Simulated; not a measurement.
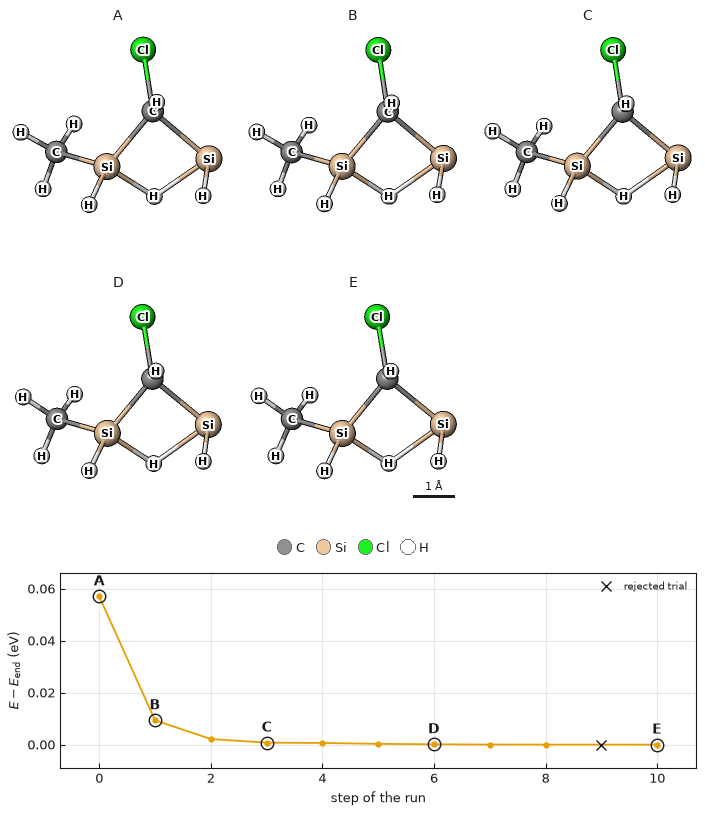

Frames of a relaxation of C$_{2}$H$_{7}$ClSi$_{2}$, marked on the history of the run. A ball-and-stick model, seen at a tilt.

The start comes from PBE-D4/def2-SVP.

These are results of RKS PBE0-D4/def2-TZVP, not measurements.

Input
```yaml
crystal:
  periodic: [false, false, false]
  atoms:
    - {symbol: C, position_ang: [-1.547458, -0.432728, 0.908087]}
    - {symbol: Si, position_ang: [0.204405, 0.132267, 0.555815]}
    - {symbol: Si, position_ang: [1.743094, -0.794907, -1.280798]}
    - {symbol: C, position_ang: [0.562067, 0.789864, -1.153417]}
    - {symbol: Cl, position_ang: [-0.855972, 0.762458, -2.278349]}
    - {symbol: H, position_ang: [-1.974250, -0.882941, -0.009818]}
    - {symbol: H, position_ang: [-1.586126, -1.167439, 1.736462]}
    - {symbol: H, position_ang: [-2.168777, 0.445243, 1.181778]}
    - {symbol: H, position_ang: [0.930472, 0.753377, 1.706423]}
    - {symbol: H, position_ang: [2.751728, -0.111194, -0.319408]}
    - {symbol: H, position_ang: [0.939627, -1.312486, 0.215100]}
    - {symbol: H, position_ang: [1.077990, 1.763187, -1.227974]}
basis:
  gaussian: {orbitals: def2-TZVP}
hamiltonian: {xc: pbe0, dispersion: d4}
relax: {f_tol: 0.005, max_steps: 150}
```

Run as
```bash
dft run in.yaml --threads 4 --pin off --events-out ev --progress --plain --max-ram 10444MiB
```

**Describe the path.**

After 9 accepted moves (10 points after the start) the energy has fallen by 0.057 eV. The largest force component goes from 0.55 to 0.0014 eV/Å. The line search rejected the trial step at point 9 of the run, counted from 0. The largest move after the best rigid fit is that of H6, 0.13 Å. Largest moves by element: H 0.13 Å, Cl 0.08 Å, Si 0.04 Å, C 0.02 Å. Near-neighbour distances that change, for instance: Si2–H11 1.656 → 1.618 Å, Si3–C4 1.981 → 1.953 Å, C4–Cl5 1.810 → 1.783 Å, Si3–H10 1.552 → 1.529 Å. Cost: 56 s on 4 threads of Arm Neoverse V1, on a shared host. From step 0 to 1: H10 moves most (0.04 Å), energy −0.048 eV. From step 1 to 3: H6 moves most (0.03 Å), energy −0.009 eV. From step 3 to 6: H8 moves most (0.04 Å), energy −0.001 eV. From step 6 to 10: H8 moves most (0.03 Å), energy 0.000 eV.

```json
{"step": "0", "E − E(0), eV": "0.0000", "largest force component, eV/Å": "0.5537", "note": ""}
{"step": "1", "E − E(0), eV": "-0.0476", "largest force component, eV/Å": "0.2163", "note": ""}
{"step": "2", "E − E(0), eV": "-0.0548", "largest force component, eV/Å": "0.0777", "note": ""}
{"step": "3", "E − E(0), eV": "-0.0563", "largest force component, eV/Å": "0.0491", "note": ""}
{"step": "4", "E − E(0), eV": "-0.0564", "largest force component, eV/Å": "0.0423", "note": ""}
{"step": "5", "E − E(0), eV": "-0.0567", "largest force component, eV/Å": "0.0168", "note": ""}
{"step": "6", "E − E(0), eV": "-0.0569", "largest force component, eV/Å": "0.0104", "note": ""}
{"step": "7", "E − E(0), eV": "-0.0570", "largest force component, eV/Å": "0.0121", "note": ""}
{"step": "8", "E − E(0), eV": "-0.0570", "largest force component, eV/Å": "0.0070", "note": ""}
{"step": "9", "E − E(0), eV": "-0.0570", "largest force component, eV/Å": "0.0068", "note": "rejected"}
{"step": "10", "E − E(0), eV": "-0.0570", "largest force component, eV/Å": "0.0014", "note": ""}
```
